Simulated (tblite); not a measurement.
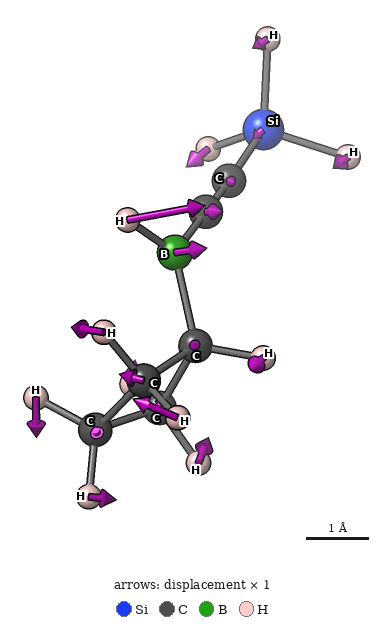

This is a relaxation of C₆H₁₁BSi. The starting structure is drawn; purple arrows show the displacements, at their true length. The two geometries are superimposed by the best rigid fit.

The picture is a ball-and-stick view, seen from a free direction.

Computed with tblite, GFN2-xTB geometry optimisation, gas phase. 

Which element moves most?

Answer. Hydrogen: up to 1.38 Å, against 0.61 Å for boron.

What happened in the run?

Answer. The largest move after the best rigid fit is that of an H atom, 1.38 Å. By element the largest moves are H 1.38 Å, B 0.61 Å, C 0.45 Å, Si 0.24 Å. Near-neighbour distances that change, for instance: C–C 1.506 → 1.550 Å, B–C 1.543 → 1.499 Å, C–H 1.128 → 1.089 Å, B–H 1.192 → 1.173 Å. Bond angles that change, for instance: C–C–H 107.8° → 116.0°, B–C–C 111.6° → 118.5°, H–C–H 114.6° → 108.7°. Among other motions, torsion angles change about B–C by about 45°, C–C by about 30°, C–C by about 30°. Over 149 geometry steps the energy falls by 0.433 eV. Cost: 0.85 s on 1 thread of Arm Neoverse V2, with other jobs on the host.
